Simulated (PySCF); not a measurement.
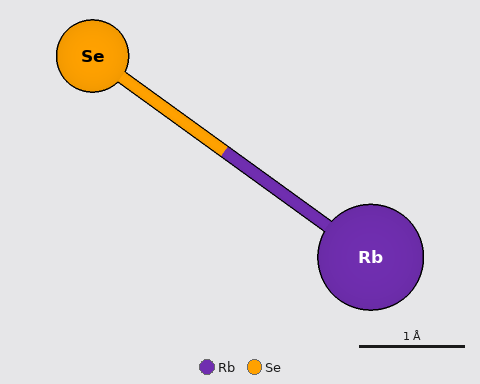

A diatomic species, drawn at its HF/STO-3G (UHF) bond length. The species has charge +1 and is a spin triplet. Singly occupied orbitals: π↑↑. Program: PySCF 2.14.0; non-relativistic.

Give the equilibrium distance and the harmonic wavenumber with CCSD/STO-3G (UHF); HF/STO-3G (UHF); MN15/STO-3G (UKS); MP2/STO-3G (UHF); PBE0/STO-3G (UKS); SCS-MP2/STO-3G (UHF); TPSSh/STO-3G (UKS).

The species is RbSe(+).

```tsv
level	r_e (Å)	ω_e (cm⁻¹)
CCSD/STO-3G (UHF)	3.282	150
HF/STO-3G (UHF)	3.297	146
MN15/STO-3G (UKS)	3.230	157
MP2/STO-3G (UHF)	3.286	149
PBE0/STO-3G (UKS)	3.241	154
SCS-MP2/STO-3G (UHF)	3.286	150
TPSSh/STO-3G (UKS)	3.250	153
```

The run warned: fragment energies failed.
